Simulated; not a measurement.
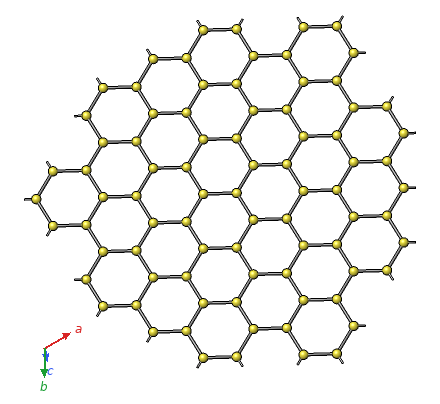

The picture shows a finite piece of the underlying net of a crystal structure, nodes on the atoms' positions. Nodes are coloured by topological kind. One layer is drawn. Short stubs are edges that leave the cut-out.

Classify the net: periodicity, connectivity, name.

A uninodal 3-connected, two-periodic (layers) net. It is the hcb net, known from graphene.

Give point symbol and coordination sequence.

6^3, sequence 3, 6, 9, 12.

The net was derived as follows. PaCuGe (space group P-6m2, No. 187): coordinates from a relaxation at fixed volume with the program, DFT PBEsol, scalar-relativistic, plane waves, PAW; the starting structure was generated, so it need not be a known form of this composition. Bonds are taken as Cu–Ge below 2.6 Å; Pa is left out of the net, as the electropositive filling of the structure. Simplification: prune 0- and 1-connected atoms, fold 2-connected ones into links. Cu and Ge are 3-connected nodes.

A run of the PBEsol fixed-volume relaxation behind this (3 atoms in its input) took 30 s on 4 threads of Arm Neoverse V2, with a peak memory of 0.63 GiB. The host was shared, so the time is rough. The program was a development build.
